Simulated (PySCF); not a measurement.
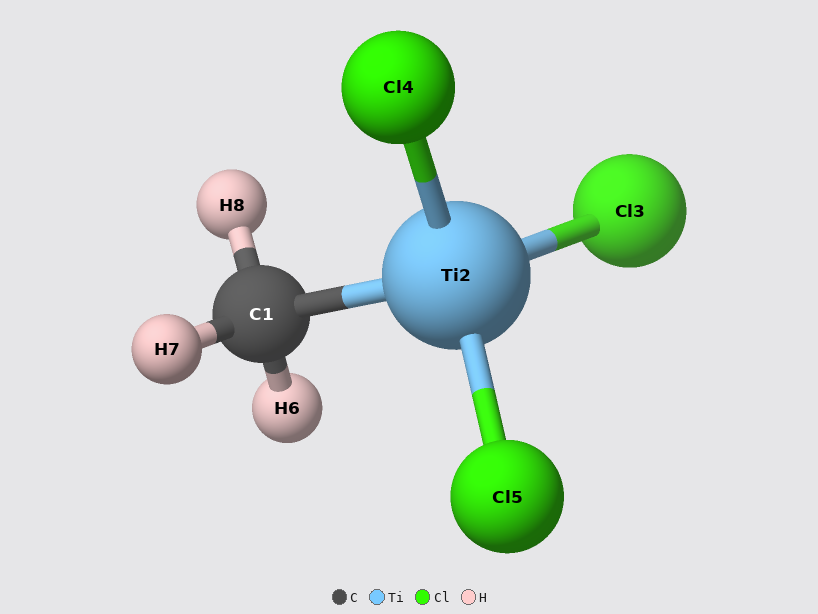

The species is neutral and a spin singlet. The geometry was computed by an optimisation with PBE0-D3(BJ)/def2-SVP. No frequency run is at hand to confirm it as a minimum.

### What is the geometry at Ti2?

Ti2 has 4 neighbours (C1 at 2.01, Cl3 at 2.16, Cl4 at 2.17, Cl5 at 2.17 Å); the arrangement is tetrahedral.

### Describe the coordination of atom 1.

C1 has 4 neighbours (Ti2 at 2.01, H6 at 1.10, H7 at 1.10, H8 at 1.10 Å); the arrangement is tetrahedral.

Time and hardware: the PBE0-D3(BJ)/def2-SVP geometry optimisation behind this (8 atoms in its input) took 1.8 min (wall time) on one thread of Arm Neoverse N1, with a peak memory of 0.48 GiB. The host was shared, so the time is rough.
